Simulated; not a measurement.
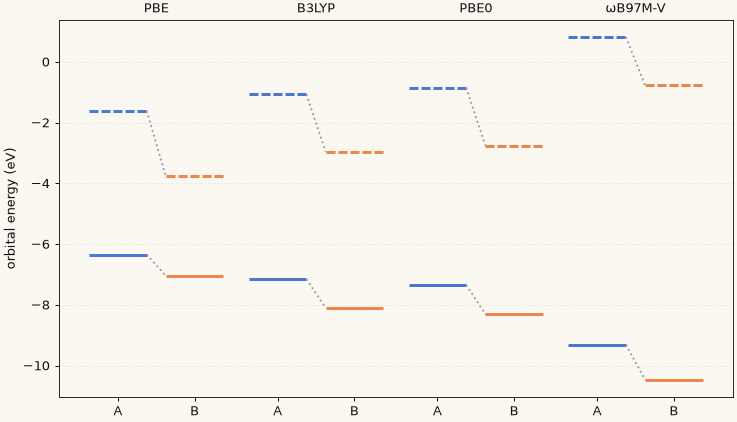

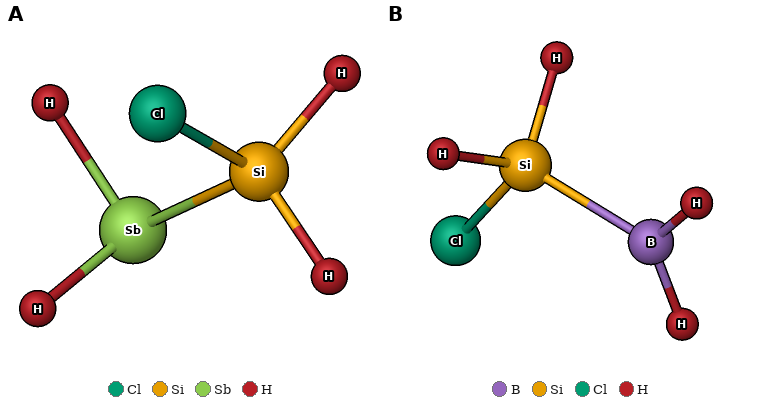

One change: A, SiSbH₄Cl (SMILES Cl[SiH2][SbH2]), becomes B, BSiH₄Cl (SMILES B[SiH2]Cl). SbH₂ on Si is replaced by BH₂. HOMO (solid) and LUMO (dashed) computed in def2-TZVPP at PBE0-D4/def2-TZVP geometries, both minima by their frequencies, gas phase. Empty levels above zero depend strongly on the basis.

### What does the change do to HOMO and LUMO?

PBE: the HOMO falls by 0.70 eV, the LUMO falls by 2.16 eV, and the separation goes from 4.73 to 3.27 eV. B3LYP: the HOMO falls by 0.94 eV, the LUMO falls by 1.89 eV, and the separation goes from 6.08 to 5.13 eV. PBE0: the HOMO falls by 0.96 eV, the LUMO falls by 1.91 eV, and the separation goes from 6.49 to 5.55 eV. ωB97M-V: the HOMO falls by 1.16 eV, the LUMO falls by 1.59 eV, and the separation goes from 10.13 to 9.69 eV.

### Do the functionals agree on the effect?

They agree on the direction for both levels; the HOMO shift lies between −1.16 and −0.70 eV and the LUMO shift between −2.16 and −1.59 eV, while the separations themselves differ by up to 6.4 eV between functionals.

Note: core potentials past krypton; spin-orbit coupling is left out, and with Sb it can shift these values.
